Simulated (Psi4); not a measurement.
**Excited-state calculation, with input and output: B$_{2}$O$_{2}$**

System: B$_{2}$O$_{2}$ (diboron dioxide), SMILES O=BB=O.
Method: TDA (CAM-B3LYP)/def2-SVP, RKS (Psi4 1.11).

The geometry was optimised with CAM-B3LYP/def2-SVP.

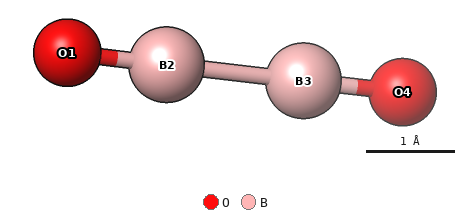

*The structure (ball-and-stick view, seen at a tilt; atoms are numbered from 1 in the order of the input).*

Bond lengths as drawn: B–B 1.65 Å and B–O 1.20 Å.

**Results in brief**

| quantity | value |
| --- | --- |
| outcome | converged |
| total energy | −200.006123 hartree |
| basis functions | 56 |
| HOMO | −12.37 eV |
| LUMO | −1.01 eV |
| dipole moment | 0.01 D |
| lowest excitation | 6.85 eV |
| hardware | 1 thread of Intel Xeon @ 2.90GHz (Ice Lake), 16 GiB of memory available, shared host |
| wall time | 6.6 s |
| peak memory | 0.34 GiB |

**Input (job.in)**
```python
memory 1.6 GB

molecule {
  O     -0.742981     0.458873     1.821396
  B     -0.304595     0.189277     0.742818
  B      0.303039    -0.187601    -0.743863
  O      0.745763    -0.461906    -1.819479
}

set globals {
  basis   def2-SVP
  save_jk true
}

from psi4.driver.procrouting.response.scf_response import tdscf_excitations
result, w = energy('cam-b3lyp', return_wfn=True)
states = tdscf_excitations(w, states=6, tda=True)
```

Launch command:
```bash
psi4 -i job.in -o job.out -n 1
```

**What the program printed**
```
Psi4 1.11 release

   => Loading Basis Set <=

    Name: DEF2-SVP
    Role: ORBITAL
    Keyword: BASIS

         ---------------------------------------------------------
                                   SCF
                              RKS Reference
                        1 Threads,   1525 MiB Core
         ---------------------------------------------------------

  ==> Geometry <==

    Molecular point group: c1
    Full point group: C1

    Geometry (in Angstrom), charge = 0, multiplicity = 1:

       Center              X                  Y                   Z               Mass
    ------------   -----------------  -----------------  -----------------  -----------------
         O           -0.743487724011     0.459429597826     1.821041286417    15.994914619570
         B           -0.305101724011     0.189833597826     0.742463286417    11.009305360000
         B            0.302532275989    -0.187044402174    -0.744217713583    11.009305360000
         O            0.745256275989    -0.461349402174    -1.819833713583    15.994914619570

  Running in c1 symmetry.

  Rotational constants: A = 101237.02032  B =      0.11586  C =      0.11586 [cm^-1]
  Rotational constants: A = 3035009516.32810  B =   3473.38111  C =   3473.37729 [MHz]
  Nuclear repulsion =   66.708152799268390

  Charge       = 0
  Multiplicity = 1
  Electrons    = 26
  Nalpha       = 13
  Nbeta        = 13

  ==> Algorithm <==

  SCF Algorithm Type is DF.
  DIIS enabled.
  MOM disabled.
  Fractional occupation disabled.
  Guess Type is SAD.
  Energy threshold   = 1.00e-06
  Density threshold  = 1.00e-06
  Integral threshold = 1.00e-12

  ==> Primary Basis <==

  Basis Set: DEF2-SVP
    Blend: DEF2-SVP
    Number of shells: 24
    Number of basis functions: 56
    Number of Cartesian functions: 60
    Spherical Harmonics?: true
    Max angular momentum: 2

  ==> DFT Potential <==

   => LibXC <=

    Version 7.1.2

   => Composite Functional: CAM-B3LYP <=

    CAM-B3LYP Hyb-GGA Exchange-Correlation Functional

    Deriv               =              1
    GGA                 =           TRUE
    Meta                =          FALSE

    Exchange Hybrid     =           TRUE
    MP2 Hybrid          =          FALSE

   => Exchange Functionals <=

    0.3500         Becke 88 [omega = 0.3300]
    0.4600   Short-range recipe for B88 functional - erf [omega = 0.3300]

   => Exact (HF) Exchange <=

    0.4600            HF,LR [omega = 0.3300]
    0.1900               HF

   => Correlation Functionals <=

    0.1900   Vosko, Wilk & Nusair (VWN5)
    0.8100   Lee, Yang & Parr

   => LibXC Density Thresholds  <==

    XC_HYB_GGA_XC_CAM_B3LYP:  1.00E-14

   => Molecular Quadrature <=

    Radial Scheme          =       TREUTLER
    Pruning Scheme         =           NONE
    Nuclear Scheme         =       TREUTLER

    Blocking Scheme        =         OCTREE
    BS radius alpha        =              1
    Pruning alpha          =              1
    Radial Points          =             75
    Spherical Points       =            302
    Total Points           =          86261
    Total Blocks           =            719
    Max Points             =            256
    Max Functions          =             55
    Weights Tolerance      =       1.00E-15

   => Loading Basis Set <=

    Name: (DEF2-SVP AUX)
    Role: JKFIT
    Keyword: DF_BASIS_SCF

  ==> Integral Setup <==

  DFHelper Memory: AOs need 0.022 GiB; user supplied 1.005 GiB.
  SCF_SUBTYPE=INCORE selected. In-core MEM_DF algorithm will be used.
  Using in-core AOs.

  ==> MemDFJK: Density-Fitted J/K Matrices <==

    J tasked:                   Yes
    K tasked:                   Yes
    wK tasked:                  Yes
    Omega:                3.300E-01
    Memory [MiB]:              1029
    Algorithm:                 Core
    Schwarz Cutoff:           1E-12
    Mask sparsity (%):       4.6556
    Fitting Condition:        1E-10

   => Auxiliary Basis Set <=

  Basis Set: (DEF2-SVP AUX)
    Blend: DEF2-UNIVERSAL-JKFIT
    Number of shells: 100
    Number of basis functions: 304
    Number of Cartesian functions: 364
    Spherical Harmonics?: true
    Max angular momentum: 4

  Cached 100.0% of DFT collocation blocks in 0.113 [GiB].

  Minimum eigenvalue in the overlap matrix is 1.7332397757E-03.
  Reciprocal condition number of the overlap matrix is 4.4592670417E-04.
    Using symmetric orthogonalization.

  ==> Pre-Iterations <==

  SCF Guess: Superposition of Atomic Densities via on-the-fly atomic UHF (no occupation information).

   -------------------------
    Irrep   Nso     Nmo
   -------------------------
     A         56      56
   -------------------------
    Total      56      56
   -------------------------

  ==> Iterations <==

                           Total Energy        Delta E     RMS |[F,P]|

   @DF-RKS iter SAD:  -198.81861526430359   -1.98819e+02   0.00000e+00
   @DF-RKS iter   1:  -199.72415170433356   -9.05536e-01   1.52603e-02 ADIIS/DIIS
   @DF-RKS iter   2:  -198.90277631572397    8.21375e-01   2.96737e-02 ADIIS/DIIS
   @DF-RKS iter   3:  -200.00276117329395   -1.09998e+00   1.71929e-03 ADIIS/DIIS
   @DF-RKS iter   4:  -200.00595695171370   -3.19578e-03   3.61558e-04 ADIIS/DIIS
   @DF-RKS iter   5:  -200.00611497329280   -1.58022e-04   8.22680e-05 DIIS
   @DF-RKS iter   6:  -200.00612281140738   -7.83811e-06   9.68071e-06 DIIS
   @DF-RKS iter   7:  -200.00612292564074   -1.14233e-07   4.63508e-07 DIIS
  Energy and wave function converged.

  ==> Post-Iterations <==

   Electrons on quadrature grid:
      Ntotal   =   25.9999978977 ; deviation = -2.102e-06

    Orbital Energies [Eh]
    ---------------------

    Doubly Occupied:

       1A    -19.249953     2A    -19.249861     3A     -6.906801
       4A     -6.906575     5A     -1.091035     6A     -1.090400
       7A     -0.602387     8A     -0.524758     9A     -0.513528
      10A     -0.477957    11A     -0.477957    12A     -0.454739
      13A     -0.454739

    Virtual:

      14A     -0.037013    15A     -0.037013    16A      0.089754
      17A      0.117877    18A      0.175516    19A      0.175522
      20A      0.306131    21A      0.306132    22A      0.328263
      23A      0.342040    24A      0.369406    25A      0.369409
      26A      0.455317    27A      0.693347    28A      0.955213
      29A      0.955236    30A      0.964346    31A      0.964346
      32A      1.040862    33A      1.040868    34A      1.049486
      35A      1.049494    36A      1.097430    37A      1.156894
      38A      1.156907    39A      1.158286    40A      1.158286
      41A      1.380380    42A      1.493895    43A      1.609909
      44A      1.609917    45A      2.022876    46A      2.596002
      47A      2.702581    48A      2.702583    49A      2.719320
      50A      2.719322    51A      3.054795    52A      3.054797
      53A      3.342286    54A      3.342287    55A      3.573538
      56A      3.656916

    Final Occupation by Irrep:
              A
    DOCC [    13 ]
    NA   [    13 ]
    NB   [    13 ]

  @DF-RKS Final Energy:  -200.00612292564074

   => Energetics <=

    Nuclear Repulsion Energy =             66.7081527992683903
    One-Electron Energy =                -404.7177882033666947
    Two-Electron Energy =                 156.5235568836416178
    DFT Exchange-Correlation Energy =     -18.5200444051840769
    Empirical Dispersion Energy =           0.0000000000000000
    VV10 Nonlocal Energy =                  0.0000000000000000
    Total Energy =                       -200.0061229256407387

Computation Completed

Properties will be evaluated at   0.000000,   0.000000,   0.000000 [a0]

Properties computed using the SCF density matrix

 Multipole Moments:

 ------------------------------------------------------------------------------------
     Multipole            Electronic (a.u.)      Nuclear  (a.u.)        Total (a.u.)
 ------------------------------------------------------------------------------------

 L = 1.  Multiply by 2.5417464519 to convert [e a0] to [Debye]
 Dipole X            :         -0.0058480            0.0024589           -0.0033891
 Dipole Y            :          0.0063506           -0.0026692            0.0036814
 Dipole Z            :         -0.0040091            0.0016789           -0.0023301
 Magnitude           :                                                    0.0055198

 ------------------------------------------------------------------------------------

	total time  =          1 seconds =       0.02 minutes

******************************************************************************************
**********                               WARNING                                **********
**********       The names of excited state variables changed between 1.5       **********
**********     and 1.6. For a quick solution, remove the symmetry specifier     **********
**********   from the variable name. For full details, see 'Notes on Psivars'   **********
**********                        in the documentation.                         **********
******************************************************************************************

         ---------------------------------------------------------
                         TDSCF excitation energies
         ---------------------------------------------------------

  ==> Options <==

     Residual threshold  : 1.0000e-04
     Initial guess       : denominators
     Reference           : RHF
     Solver type         : TDA (Davidson)

  ==> Requested Excitations <==

      6 singlet states with A symmetry

  ==> Seeking the lowest 6 singlet states with A symmetry

                         Generalized Davidson Solver

  ==> Options <==

    Max number of iterations        = 60
    Eigenvector tolerance           = 1.0000e-04
    Max number of expansion vectors = 1200

  => Iterations <=
                           Max[D[value]]     Max[|R|]   # vectors
  DavidsonSolver iter   1:   2.89001e-01  4.81941e-02     24
  DavidsonSolver iter   2:   1.01570e-02  9.16809e-03     30
  DavidsonSolver iter   3:   7.10928e-05  7.53374e-04     36
  DavidsonSolver iter   4:   4.47439e-07  4.71971e-05     42      Converged

******************************************************************************************
**********                               WARNING                                **********
**********  Length-gauge rotatory strengths are **NOT** gauge-origin invariant  **********
******************************************************************************************

                                    Excitation Energy         Total Energy        Oscillator Strength             Rotatory Strength
     #   Sym: GS->ES (Trans)        au              eV              au          au (length)    au (velocity)    au (length)    au (velocity)
    ---- -------------------- --------------- --------------- --------------- --------------- --------------- --------------- ---------------
     1        A->A (1 A)       0.25169         6.84897        -199.75443       0.0000          0.0000         -0.0000          0.0000
     2        A->A (1 A)       0.25956         7.06305        -199.74656       0.0000          0.0000         -0.0000         -0.0000
     3        A->A (1 A)       0.25956         7.06305        -199.74656       0.0000          0.0000         -0.0000         -0.0000
     4        A->A (1 A)       0.27107         7.37620        -199.73505       0.0000          0.0000          0.0000          0.0000
     5        A->A (1 A)       0.28149         7.65965        -199.72464       0.0000          0.0000         -0.0000         -0.0000
     6        A->A (1 A)       0.28149         7.65965        -199.72464       0.0000          0.0000         -0.0000         -0.0000

Contributing excitations
Only contributions with abs(coeff) > 1.00e-01 will be printed:

Excited State    1 (1 A):   0.25169 au   181.03 nm f = 0.0000
  Sums of squares: Xssq =  1.000000e+00
     10a  ->  19a    -0.122580 ( 1.503%)
     11a  ->  18a    -0.122591 ( 1.503%)
     12a  ->  14a     0.281286 ( 7.912%)
     12a  ->  15a    -0.635742 (40.417%)
     13a  ->  14a     0.635762 (40.419%)
     13a  ->  15a     0.281279 ( 7.912%)

Excited State    2 (1 A):   0.25956 au   175.54 nm f = 0.0000
  Sums of squares: Xssq =  1.000000e+00
     10a  ->  19a    -0.109508 ( 1.199%)
     11a  ->  18a     0.109511 ( 1.199%)
     12a  ->  15a    -0.693379 (48.077%)
     13a  ->  14a    -0.693363 (48.075%)

Excited State    3 (1 A):   0.25956 au   175.54 nm f = 0.0000
  Sums of squares: Xssq =  1.000000e+00
     10a  ->  18a    -0.109513 ( 1.199%)
     11a  ->  19a    -0.109505 ( 1.199%)
     12a  ->  14a     0.693370 (48.076%)
     13a  ->  15a    -0.693372 (48.076%)

Excited State    4 (1 A):   0.27107 au   168.09 nm f = 0.0000
  Sums of squares: Xssq =  1.000000e+00
     10a  ->  14a     0.180429 ( 3.255%)
     10a  ->  15a    -0.666403 (44.409%)
     11a  ->  14a     0.666413 (44.411%)
     11a  ->  15a     0.180423 ( 3.255%)
     12a  ->  19a    -0.144800 ( 2.097%)
     13a  ->  18a    -0.144812 ( 2.097%)

Excited State    5 (1 A):   0.28149 au   161.87 nm f = 0.0000
  Sums of squares: Xssq =  1.000000e+00
     10a  ->  14a    -0.179557 ( 3.224%)
     10a  ->  15a     0.670961 (45.019%)
     11a  ->  14a     0.670956 (45.018%)
     11a  ->  15a     0.179555 ( 3.224%)
     12a  ->  19a     0.124481 ( 1.550%)
     13a  ->  18a    -0.124488 ( 1.550%)

Excited State    6 (1 A):   0.28149 au   161.87 nm f = 0.0000
  Sums of squares: Xssq =  1.000000e+00
     10a  ->  14a    -0.670959 (45.019%)
     10a  ->  15a    -0.179560 ( 3.224%)
     11a  ->  14a    -0.179552 ( 3.224%)
     11a  ->  15a     0.670959 (45.019%)
     12a  ->  18a     0.124489 ( 1.550%)
     13a  ->  19a     0.124480 ( 1.550%)

******************************************************************************************
**********                               WARNING                                **********
**********       The names of excited state variables changed between 1.5       **********
**********     and 1.6. For a quick solution, remove the symmetry specifier     **********
**********   from the variable name. For full details, see 'Notes on Psivars'   **********
**********                        in the documentation.                         **********
******************************************************************************************

    Psi4 run time: 0:00:05.60
```

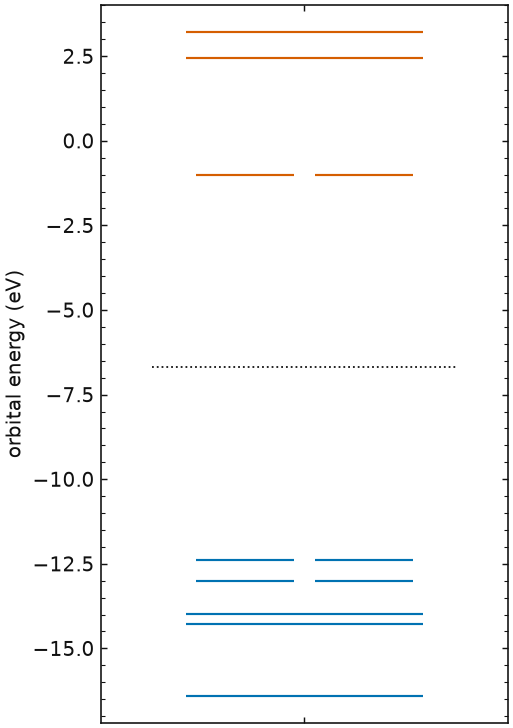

*Orbital energies near the frontier; the dotted line parts filled from empty levels, and levels within 0.02 eV of each other stand side by side.*

Highest filled −12.37 eV, lowest empty −1.01 eV, 11.36 eV apart.
